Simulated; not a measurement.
**Molecular dynamics of GaH5O (part 1 of 5)**

- system: GaH5O
- method: RKS LDA/def2-mTZVP

It belongs to a series of runs on one base structure; here: dynamics from the highest image of the converged band. Figures and captions count atoms from 1; the log counts them from 0 in places.

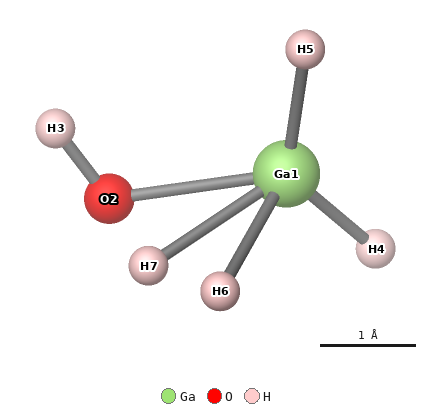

Fig. 1: The starting structure (ball-and-stick view, seen at a tilt; atoms are numbered from 1 in the order of the input). Sticks mark near contacts.

Input:
```yaml
crystal:
  periodic: [false, false, false]
  atoms:
    - { symbol: Ga, position_ang: [0.004821, 0.182494, -0.016774] }
    - { symbol: O, position_ang: [0.035046, -0.066327, 1.919313] }
    - { symbol: H, position_ang: [-0.847942, -0.298246, 2.27041] }
    - { symbol: H, position_ang: [1.416615, -0.063259, -0.615051] }
    - { symbol: H, position_ang: [-1.429207, 0.009769, -0.603394] }
    - { symbol: H, position_ang: [0.049532, 1.866883, 0.7269] }
    - { symbol: H, position_ang: [0.010237, 1.231286, 1.493495] }
basis:
  gaussian: { orbitals: def2-mTZVP }
hamiltonian:
  xc: lda
md:
  timestep: 0.5
  n_steps: 200
  ensemble: nve
  temperature: 300.0
  initial_velocities: maxwell_boltzmann
  seed: 9022
```

Hardware: 1 thread of Arm Neoverse V1, 24 GiB of memory available, shared host.

Launched with:
```bash
dft run input.yaml --threads 1 --pin off --max-ram 2048MiB --backend cpu --events-out ev --progress --plain --runs-dir out
```

Output:
```
Engine: dft, aarch64-unknown-linux-gnu
Functional definition: SPW92
  exchange = slater_x
  correlation = pw_c
747 factors; their error is unknown
mean field evaluation 1: about -54400.0056 eV, gradient 7.3e1 eV
mean field evaluation 2: about -54323.7909 eV, gradient 1.9e2 eV
mean field evaluation 4: about -54407.1319 eV, gradient 2.1e1 eV
mean field evaluation 8: about -54407.5932 eV, gradient 5.1e-2 eV
mean field evaluation 16: about -54407.5726 eV, gradient 2.7e-5 eV
mean field -54407.57257301 eV, -1999.4414132809 hartree, gradient 2.7e-5 eV, S^2 0.000000; 0 other end points of the search recorded, 0 dependent functions left out
the calculation of the forces begins
reference -54407.57260805 eV, -1999.4414145687 hartree; 22, 22 occupied and 53, 53 virtual orbitals, 747 factors
md step     0: t =     0.00 fs  T =   300.0 K  F+E_penalty+E_count = -54407.57257301 eV  E_kin = 0.193890 eV  conserved = -54407.37868301 eV  (25 SCF iters)
these checks for a lower state are left out or cut short: starts, cluster_reference, orbital_swaps, neighbouring_geometries, increment
747 factors; their error is unknown
mean field -54407.57016307 eV, -1999.4413247173 hartree, gradient 1.4e-5 eV, S^2 0.000000; 0 other end points of the search recorded, 0 dependent functions left out
the calculation of the forces begins
reference -54407.57019816 eV, -1999.4413260068 hartree; 22, 22 occupied and 53, 53 virtual orbitals, 747 factors
md step     1: t =     0.50 fs  T =   296.3 K  F+E_penalty+E_count = -54407.57016307 eV  E_kin = 0.191487 eV  conserved = -54407.37867578 eV  (28 SCF iters)
[... from here on the SCF iterations and repeated set-up lines of each step are left out, up to the last step ...]
md step     2: t =     1.00 fs  T =   285.5 K  F+E_penalty+E_count = -54407.56311901 eV  E_kin = 0.184510 eV  conserved = -54407.37860920 eV  (28 SCF iters)
md step     3: t =     1.50 fs  T =   269.4 K  F+E_penalty+E_count = -54407.55257940 eV  E_kin = 0.174081 eV  conserved = -54407.37849847 eV  (28 SCF iters)
md step     4: t =     2.00 fs  T =   250.7 K  F+E_penalty+E_count = -54407.54036759 eV  E_kin = 0.162000 eV  conserved = -54407.37836765 eV  (28 SCF iters)
md step     5: t =     2.50 fs  T =   232.6 K  F+E_penalty+E_count = -54407.52860271 eV  E_kin = 0.150358 eV  conserved = -54407.37824455 eV  (28 SCF iters)
md step     6: t =     3.00 fs  T =   218.3 K  F+E_penalty+E_count = -54407.51926079 eV  E_kin = 0.141107 eV  conserved = -54407.37815398 eV  (28 SCF iters)
md step     7: t =     3.50 fs  T =   209.9 K  F+E_penalty+E_count = -54407.51378831 eV  E_kin = 0.135677 eV  conserved = -54407.37811171 eV  (28 SCF iters)
md step     8: t =     4.00 fs  T =   208.5 K  F+E_penalty+E_count = -54407.51286334 eV  E_kin = 0.134743 eV  conserved = -54407.37811992 eV  (28 SCF iters)
md step     9: t =     4.50 fs  T =   213.8 K  F+E_penalty+E_count = -54407.51637012 eV  E_kin = 0.138203 eV  conserved = -54407.37816683 eV  (28 SCF iters)
md step    10: t =     5.00 fs  T =   224.9 K  F+E_penalty+E_count = -54407.52358429 eV  E_kin = 0.145352 eV  conserved = -54407.37823257 eV  (27 SCF iters)
md step    11: t =     5.50 fs  T =   240.1 K  F+E_penalty+E_count = -54407.53347685 eV  E_kin = 0.155178 eV  conserved = -54407.37829860 eV  (28 SCF iters)
md step    12: t =     6.00 fs  T =   257.8 K  F+E_penalty+E_count = -54407.54499161 eV  E_kin = 0.166635 eV  conserved = -54407.37835629 eV  (28 SCF iters)
md step    13: t =     6.50 fs  T =   276.6 K  F+E_penalty+E_count = -54407.55717824 eV  E_kin = 0.178771 eV  conserved = -54407.37840696 eV  (28 SCF iters)
md step    14: t =     7.00 fs  T =   295.1 K  F+E_penalty+E_count = -54407.56918038 eV  E_kin = 0.190726 eV  conserved = -54407.37845419 eV  (28 SCF iters)
md step    15: t =     7.50 fs  T =   312.1 K  F+E_penalty+E_count = -54407.58019505 eV  E_kin = 0.201701 eV  conserved = -54407.37849450 eV  (27 SCF iters)
md step    16: t =     8.00 fs  T =   326.5 K  F+E_penalty+E_count = -54407.58953911 eV  E_kin = 0.211024 eV  conserved = -54407.37851492 eV  (27 SCF iters)
md step    17: t =     8.50 fs  T =   337.9 K  F+E_penalty+E_count = -54407.59685462 eV  E_kin = 0.218354 eV  conserved = -54407.37850023 eV  (26 SCF iters)
md step    18: t =     9.00 fs  T =   346.4 K  F+E_penalty+E_count = -54407.60234462 eV  E_kin = 0.223901 eV  conserved = -54407.37844375 eV  (26 SCF iters)
md step    19: t =     9.50 fs  T =   353.6 K  F+E_penalty+E_count = -54407.60687768 eV  E_kin = 0.228524 eV  conserved = -54407.37835382 eV  (27 SCF iters)
md step    20: t =    10.00 fs  T =   361.5 K  F+E_penalty+E_count = -54407.61186250 eV  E_kin = 0.233610 eV  conserved = -54407.37825222 eV  (27 SCF iters)
md step    21: t =    10.50 fs  T =   372.5 K  F+E_penalty+E_count = -54407.61891305 eV  E_kin = 0.240747 eV  conserved = -54407.37816643 eV  (27 SCF iters)
md step    22: t =    11.00 fs  T =   388.8 K  F+E_penalty+E_count = -54407.62941792 eV  E_kin = 0.251297 eV  conserved = -54407.37812111 eV  (27 SCF iters)
md step    23: t =    11.50 fs  T =   411.6 K  F+E_penalty+E_count = -54407.64415468 eV  E_kin = 0.266025 eV  conserved = -54407.37812992 eV  (27 SCF iters)
md step    24: t =    12.00 fs  T =   440.8 K  F+E_penalty+E_count = -54407.66307699 eV  E_kin = 0.284887 eV  conserved = -54407.37819032 eV  (27 SCF iters)
md step    25: t =    12.50 fs  T =   475.1 K  F+E_penalty+E_count = -54407.68535628 eV  E_kin = 0.307074 eV  conserved = -54407.37828233 eV  (27 SCF iters)
md step    26: t =    13.00 fs  T =   512.6 K  F+E_penalty+E_count = -54407.70969480 eV  E_kin = 0.331322 eV  conserved = -54407.37837274 eV  (27 SCF iters)
md step    27: t =    13.50 fs  T =   551.5 K  F+E_penalty+E_count = -54407.73483084 eV  E_kin = 0.356403 eV  conserved = -54407.37842814 eV  (27 SCF iters)
md step    28: t =    14.00 fs  T =   590.4 K  F+E_penalty+E_count = -54407.76003322 eV  E_kin = 0.381600 eV  conserved = -54407.37843371 eV  (27 SCF iters)
md step    29: t =    14.50 fs  T =   629.6 K  F+E_penalty+E_count = -54407.78530369 eV  E_kin = 0.406896 eV  conserved = -54407.37840738 eV  (27 SCF iters)
md step    30: t =    15.00 fs  T =   669.5 K  F+E_penalty+E_count = -54407.81108282 eV  E_kin = 0.432687 eV  conserved = -54407.37839568 eV  (27 SCF iters)
md step    31: t =    15.50 fs  T =   710.3 K  F+E_penalty+E_count = -54407.83754137 eV  E_kin = 0.459096 eV  conserved = -54407.37844515 eV  (27 SCF iters)
md step    32: t =    16.00 fs  T =   750.9 K  F+E_penalty+E_count = -54407.86389291 eV  E_kin = 0.485326 eV  conserved = -54407.37856696 eV  (27 SCF iters)
md step    33: t =    16.50 fs  T =   788.4 K  F+E_penalty+E_count = -54407.88825394 eV  E_kin = 0.509533 eV  conserved = -54407.37872115 eV  (27 SCF iters)
md step    34: t =    17.00 fs  T =   819.1 K  F+E_penalty+E_count = -54407.90825506 eV  E_kin = 0.529415 eV  conserved = -54407.37884001 eV  (27 SCF iters)
md step    35: t =    17.50 fs  T =   840.5 K  F+E_penalty+E_count = -54407.92207718 eV  E_kin = 0.543211 eV  conserved = -54407.37886622 eV  (27 SCF iters)
md step    36: t =    18.00 fs  T =   851.8 K  F+E_penalty+E_count = -54407.92933093 eV  E_kin = 0.550549 eV  conserved = -54407.37878215 eV  (27 SCF iters)
md step    37: t =    18.50 fs  T =   855.2 K  F+E_penalty+E_count = -54407.93133584 eV  E_kin = 0.552722 eV  conserved = -54407.37861405 eV  (27 SCF iters)
md step    38: t =    19.00 fs  T =   854.6 K  F+E_penalty+E_count = -54407.93071857 eV  E_kin = 0.552301 eV  conserved = -54407.37841768 eV  (26 SCF iters)
md step    39: t =    19.50 fs  T =   854.5 K  F+E_penalty+E_count = -54407.93054515 eV  E_kin = 0.552289 eV  conserved = -54407.37825665 eV  (26 SCF iters)
md step    40: t =    20.00 fs  T =   859.0 K  F+E_penalty+E_count = -54407.93332719 eV  E_kin = 0.555146 eV  conserved = -54407.37818082 eV  (26 SCF iters)
md step    41: t =    20.50 fs  T =   869.6 K  F+E_penalty+E_count = -54407.94023978 eV  E_kin = 0.562029 eV  conserved = -54407.37821126 eV  (26 SCF iters)
md step    42: t =    21.00 fs  T =   885.8 K  F+E_penalty+E_count = -54407.95080687 eV  E_kin = 0.572476 eV  conserved = -54407.37833044 eV  (26 SCF iters)
md step    43: t =    21.50 fs  T =   904.7 K  F+E_penalty+E_count = -54407.96318945 eV  E_kin = 0.584704 eV  conserved = -54407.37848565 eV  (26 SCF iters)
md step    44: t =    22.00 fs  T =   922.8 K  F+E_penalty+E_count = -54407.97500934 eV  E_kin = 0.596400 eV  conserved = -54407.37860908 eV  (26 SCF iters)
md step    45: t =    22.50 fs  T =   937.2 K  F+E_penalty+E_count = -54407.98438359 eV  E_kin = 0.605731 eV  conserved = -54407.37865215 eV  (27 SCF iters)
md step    46: t =    23.00 fs  T =   947.0 K  F+E_penalty+E_count = -54407.99064358 eV  E_kin = 0.612027 eV  conserved = -54407.37861667 eV  (27 SCF iters)
md step    47: t =    23.50 fs  T =   952.7 K  F+E_penalty+E_count = -54407.99428504 eV  E_kin = 0.615729 eV  conserved = -54407.37855616 eV  (28 SCF iters)
md step    48: t =    24.00 fs  T =   955.6 K  F+E_penalty+E_count = -54407.99616030 eV  E_kin = 0.617626 eV  conserved = -54407.37853480 eV  (28 SCF iters)
md step    49: t =    24.50 fs  T =   956.1 K  F+E_penalty+E_count = -54407.99652287 eV  E_kin = 0.617947 eV  conserved = -54407.37857618 eV  (28 SCF iters)
md step    50: t =    25.00 fs  T =   953.2 K  F+E_penalty+E_count = -54407.99468075 eV  E_kin = 0.616034 eV  conserved = -54407.37864669 eV  (27 SCF iters)
md step    51: t =    25.50 fs  T =   945.1 K  F+E_penalty+E_count = -54407.98949894 eV  E_kin = 0.610812 eV  conserved = -54407.37868684 eV  (27 SCF iters)
md step    52: t =    26.00 fs  T =   930.9 K  F+E_penalty+E_count = -54407.98030490 eV  E_kin = 0.601650 eV  conserved = -54407.37865486 eV  (27 SCF iters)
md step    53: t =    26.50 fs  T =   911.3 K  F+E_penalty+E_count = -54407.96754297 eV  E_kin = 0.588994 eV  conserved = -54407.37854860 eV  (27 SCF iters)
md step    54: t =    27.00 fs  T =   888.8 K  F+E_penalty+E_count = -54407.95282660 eV  E_kin = 0.574426 eV  conserved = -54407.37840031 eV  (27 SCF iters)
md step    55: t =    27.50 fs  T =   866.8 K  F+E_penalty+E_count = -54407.93844763 eV  E_kin = 0.560190 eV  conserved = -54407.37825771 eV  (27 SCF iters)
md step    56: t =    28.00 fs  T =   848.6 K  F+E_penalty+E_count = -54407.92662901 eV  E_kin = 0.548465 eV  conserved = -54407.37816405 eV  (27 SCF iters)
md step    57: t =    28.50 fs  T =   836.6 K  F+E_penalty+E_count = -54407.91883835 eV  E_kin = 0.540695 eV  conserved = -54407.37814335 eV  (27 SCF iters)
md step    58: t =    29.00 fs  T =   831.2 K  F+E_penalty+E_count = -54407.91540777 eV  E_kin = 0.537216 eV  conserved = -54407.37819169 eV  (26 SCF iters)
md step    59: t =    29.50 fs  T =   831.4 K  F+E_penalty+E_count = -54407.91559910 eV  E_kin = 0.537322 eV  conserved = -54407.37827707 eV  (27 SCF iters)
md step    60: t =    30.00 fs  T =   835.1 K  F+E_penalty+E_count = -54407.91810745 eV  E_kin = 0.539756 eV  conserved = -54407.37835140 eV  (27 SCF iters)
md step    61: t =    30.50 fs  T =   840.8 K  F+E_penalty+E_count = -54407.92180207 eV  E_kin = 0.543426 eV  conserved = -54407.37837572 eV  (27 SCF iters)
md step    62: t =    31.00 fs  T =   847.8 K  F+E_penalty+E_count = -54407.92630875 eV  E_kin = 0.547960 eV  conserved = -54407.37834831 eV  (27 SCF iters)
md step    63: t =    31.50 fs  T =   856.7 K  F+E_penalty+E_count = -54407.93201860 eV  E_kin = 0.553707 eV  conserved = -54407.37831202 eV  (27 SCF iters)
md step    64: t =    32.00 fs  T =   868.2 K  F+E_penalty+E_count = -54407.93943758 eV  E_kin = 0.561114 eV  conserved = -54407.37832377 eV  (27 SCF iters)
md step    65: t =    32.50 fs  T =   881.8 K  F+E_penalty+E_count = -54407.94834212 eV  E_kin = 0.569936 eV  conserved = -54407.37840601 eV  (27 SCF iters)
md step    66: t =    33.00 fs  T =   895.7 K  F+E_penalty+E_count = -54407.95744826 eV  E_kin = 0.578921 eV  conserved = -54407.37852760 eV  (27 SCF iters)
md step    67: t =    33.50 fs  T =   907.1 K  F+E_penalty+E_count = -54407.96487678 eV  E_kin = 0.586246 eV  conserved = -54407.37863117 eV  (26 SCF iters)
md step    68: t =    34.00 fs  T =   913.4 K  F+E_penalty+E_count = -54407.96902418 eV  E_kin = 0.590350 eV  conserved = -54407.37867422 eV  (26 SCF iters)
md step    69: t =    34.50 fs  T =   913.8 K  F+E_penalty+E_count = -54407.96923322 eV  E_kin = 0.590587 eV  conserved = -54407.37864636 eV  (26 SCF iters)
md step    70: t =    35.00 fs  T =   908.9 K  F+E_penalty+E_count = -54407.96597683 eV  E_kin = 0.587415 eV  conserved = -54407.37856228 eV  (26 SCF iters)
md step    71: t =    35.50 fs  T =   900.8 K  F+E_penalty+E_count = -54407.96063371 eV  E_kin = 0.582184 eV  conserved = -54407.37844938 eV  (26 SCF iters)
md step    72: t =    36.00 fs  T =   892.3 K  F+E_penalty+E_count = -54407.95504301 eV  E_kin = 0.576703 eV  conserved = -54407.37833971 eV  (25 SCF iters)
md step    73: t =    36.50 fs  T =   886.2 K  F+E_penalty+E_count = -54407.95098374 eV  E_kin = 0.572721 eV  conserved = -54407.37826303 eV  (26 SCF iters)
md step    74: t =    37.00 fs  T =   884.2 K  F+E_penalty+E_count = -54407.94970634 eV  E_kin = 0.571470 eV  conserved = -54407.37823673 eV  (26 SCF iters)
md step    75: t =    37.50 fs  T =   887.2 K  F+E_penalty+E_count = -54407.95167046 eV  E_kin = 0.573413 eV  conserved = -54407.37825721 eV  (26 SCF iters)
md step    76: t =    38.00 fs  T =   894.8 K  F+E_penalty+E_count = -54407.95661385 eV  E_kin = 0.578314 eV  conserved = -54407.37829973 eV  (26 SCF iters)
md step    77: t =    38.50 fs  T =   906.1 K  F+E_penalty+E_count = -54407.96392912 eV  E_kin = 0.585594 eV  conserved = -54407.37833516 eV  (26 SCF iters)
md step    78: t =    39.00 fs  T =   920.2 K  F+E_penalty+E_count = -54407.97308697 eV  E_kin = 0.594731 eV  conserved = -54407.37835574 eV  (26 SCF iters)
md step    79: t =    39.50 fs  T =   936.6 K  F+E_penalty+E_count = -54407.98372459 eV  E_kin = 0.605337 eV  conserved = -54407.37838774 eV  (27 SCF iters)
md step    80: t =    40.00 fs  T =   954.3 K  F+E_penalty+E_count = -54407.99524424 eV  E_kin = 0.616777 eV  conserved = -54407.37846748 eV  (27 SCF iters)
md step    81: t =    40.50 fs  T =   971.2 K  F+E_penalty+E_count = -54408.00629219 eV  E_kin = 0.627696 eV  conserved = -54407.37859605 eV  (26 SCF iters)
md step    82: t =    41.00 fs  T =   984.1 K  F+E_penalty+E_count = -54408.01477176 eV  E_kin = 0.636050 eV  conserved = -54407.37872221 eV  (27 SCF iters)
md step    83: t =    41.50 fs  T =   990.0 K  F+E_penalty+E_count = -54408.01862365 eV  E_kin = 0.639845 eV  conserved = -54407.37877908 eV  (27 SCF iters)
md step    84: t =    42.00 fs  T =   987.3 K  F+E_penalty+E_count = -54408.01684165 eV  E_kin = 0.638104 eV  conserved = -54407.37873726 eV  (27 SCF iters)
md step    85: t =    42.50 fs  T =   976.8 K  F+E_penalty+E_count = -54408.00994781 eV  E_kin = 0.631326 eV  conserved = -54407.37862179 eV  (27 SCF iters)
md step    86: t =    43.00 fs  T =   961.1 K  F+E_penalty+E_count = -54407.99964778 eV  E_kin = 0.621160 eV  conserved = -54407.37848786 eV  (27 SCF iters)
md step    87: t =    43.50 fs  T =   943.2 K  F+E_penalty+E_count = -54407.98800649 eV  E_kin = 0.609622 eV  conserved = -54407.37838413 eV  (27 SCF iters)
md step    88: t =    44.00 fs  T =   925.8 K  F+E_penalty+E_count = -54407.97668123 eV  E_kin = 0.598347 eV  conserved = -54407.37833392 eV  (26 SCF iters)
md step    89: t =    44.50 fs  T =   910.1 K  F+E_penalty+E_count = -54407.96652609 eV  E_kin = 0.588191 eV  conserved = -54407.37833511 eV  (27 SCF iters)
md step    90: t =    45.00 fs  T =   896.2 K  F+E_penalty+E_count = -54407.95759773 eV  E_kin = 0.579230 eV  conserved = -54407.37836800 eV  (27 SCF iters)
md step    91: t =    45.50 fs  T =   883.6 K  F+E_penalty+E_count = -54407.94945773 eV  E_kin = 0.571056 eV  conserved = -54407.37840206 eV  (27 SCF iters)
md step    92: t =    46.00 fs  T =   871.5 K  F+E_penalty+E_count = -54407.94165541 eV  E_kin = 0.563251 eV  conserved = -54407.37840398 eV  (27 SCF iters)
md step    93: t =    46.50 fs  T =   860.1 K  F+E_penalty+E_count = -54407.93424070 eV  E_kin = 0.555887 eV  conserved = -54407.37835416 eV  (27 SCF iters)
md step    94: t =    47.00 fs  T =   850.6 K  F+E_penalty+E_count = -54407.92804088 eV  E_kin = 0.549773 eV  conserved = -54407.37826836 eV  (27 SCF iters)
md step    95: t =    47.50 fs  T =   845.1 K  F+E_penalty+E_count = -54407.92438406 eV  E_kin = 0.546180 eV  conserved = -54407.37820418 eV  (27 SCF iters)
md step    96: t =    48.00 fs  T =   844.8 K  F+E_penalty+E_count = -54407.92420970 eV  E_kin = 0.545980 eV  conserved = -54407.37822962 eV  (27 SCF iters)
md step    97: t =    48.50 fs  T =   849.0 K  F+E_penalty+E_count = -54407.92706066 eV  E_kin = 0.548694 eV  conserved = -54407.37836633 eV  (28 SCF iters)
md step    98: t =    49.00 fs  T =   854.4 K  F+E_penalty+E_count = -54407.93078683 eV  E_kin = 0.552226 eV  conserved = -54407.37856087 eV  (27 SCF iters)
md step    99: t =    49.50 fs  T =   856.6 K  F+E_penalty+E_count = -54407.93236527 eV  E_kin = 0.553647 eV  conserved = -54407.37871871 eV  (28 SCF iters)
md step   100: t =    50.00 fs  T =   851.9 K  F+E_penalty+E_count = -54407.92933546 eV  E_kin = 0.550565 eV  conserved = -54407.37876997 eV  (28 SCF iters)
md step   101: t =    50.50 fs  T =   838.9 K  F+E_penalty+E_count = -54407.92087928 eV  E_kin = 0.542171 eV  conserved = -54407.37870864 eV  (28 SCF iters)
md step   102: t =    51.00 fs  T =   819.1 K  F+E_penalty+E_count = -54407.90794238 eV  E_kin = 0.529360 eV  conserved = -54407.37858261 eV  (27 SCF iters)
md step   103: t =    51.50 fs  T =   795.4 K  F+E_penalty+E_count = -54407.89251318 eV  E_kin = 0.514056 eV  conserved = -54407.37845711 eV  (27 SCF iters)
md step   104: t =    52.00 fs  T =   770.9 K  F+E_penalty+E_count = -54407.87661368 eV  E_kin = 0.498235 eV  conserved = -54407.37837835 eV  (27 SCF iters)
md step   105: t =    52.50 fs  T =   747.6 K  F+E_penalty+E_count = -54407.86155858 eV  E_kin = 0.483201 eV  conserved = -54407.37835741 eV  (27 SCF iters)
md step   106: t =    53.00 fs  T =   726.3 K  F+E_penalty+E_count = -54407.84775637 eV  E_kin = 0.469383 eV  conserved = -54407.37837362 eV  (27 SCF iters)
md step   107: t =    53.50 fs  T =   706.5 K  F+E_penalty+E_count = -54407.83501979 eV  E_kin = 0.456631 eV  conserved = -54407.37838908 eV  (27 SCF iters)
md step   108: t =    54.00 fs  T =   688.2 K  F+E_penalty+E_count = -54407.82316213 eV  E_kin = 0.444796 eV  conserved = -54407.37836658 eV  (28 SCF iters)
md step   109: t =    54.50 fs  T =   672.0 K  F+E_penalty+E_count = -54407.81258292 eV  E_kin = 0.434294 eV  conserved = -54407.37828925 eV  (28 SCF iters)
md step   110: t =    55.00 fs  T =   659.7 K  F+E_penalty+E_count = -54407.80451875 eV  E_kin = 0.426340 eV  conserved = -54407.37817919 eV  (27 SCF iters)
md step   111: t =    55.50 fs  T =   653.8 K  F+E_penalty+E_count = -54407.80067657 eV  E_kin = 0.422577 eV  conserved = -54407.37809999 eV  (28 SCF iters)
md step   112: t =    56.00 fs  T =   656.2 K  F+E_penalty+E_count = -54407.80224304 eV  E_kin = 0.424119 eV  conserved = -54407.37812441 eV  (28 SCF iters)
md step   113: t =    56.50 fs  T =   666.1 K  F+E_penalty+E_count = -54407.80878684 eV  E_kin = 0.430510 eV  conserved = -54407.37827724 eV  (28 SCF iters)
```

Timing: the LDA/def2-mTZVP dynamics run behind this (7 atoms in its input) needed 3.4 min (wall time) on one thread of Arm Neoverse V1. The machine was shared with other jobs. The program was a development build.
